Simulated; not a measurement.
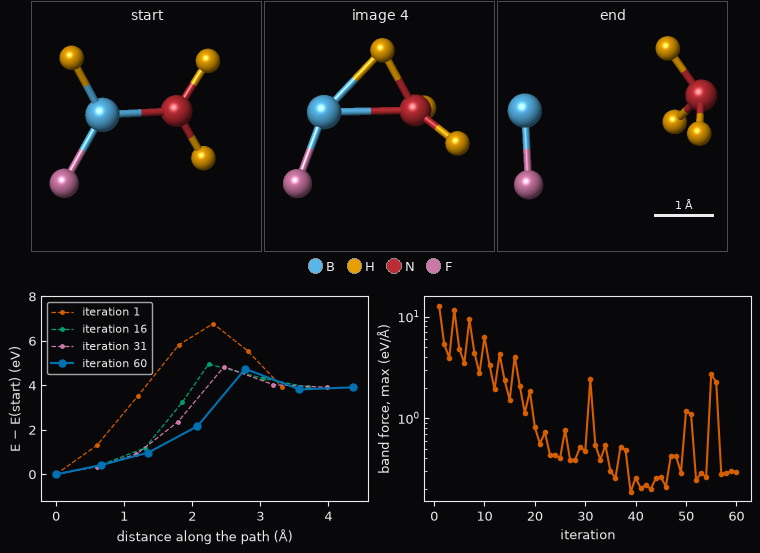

NEB run on BNH$_{3}$F. Images are numbered from 0 (start) to 6 (end). The plot follows the band through its iterations. Style: ball-and-stick. Shown at a tilt.

Theory: RKS PBE0-D4/def2-SVP. Set-up: 5 movable images; climbing image from the first iteration; force threshold 0.03 eV/Å; iteration limit 60; optimiser L-BFGS; starting path through a guess of the saddle point.

Judge this run.

Answer. The result isn't final. The band hadn't converged when the run stopped after 60 iterations. The largest component of the band force went from 13 to 0.3 eV/Å. The barrier read from it is provisional, though the highest image hardly moved in the last two iterations. The first iteration put the highest image at 6.78 eV. Forward barrier 4.74 eV, backward barrier 0.83 eV, with image 4 at the top; the reaction energy is +3.91 eV.

Timing: the PBE0-D4/def2-SVP path search behind this (6 atoms in its input) lasted 6.1 min of wall time on one thread of AMD EPYC 7R43 (Zen 3), with a peak memory of 0.12 GiB. The host was shared, and the program was a development build.
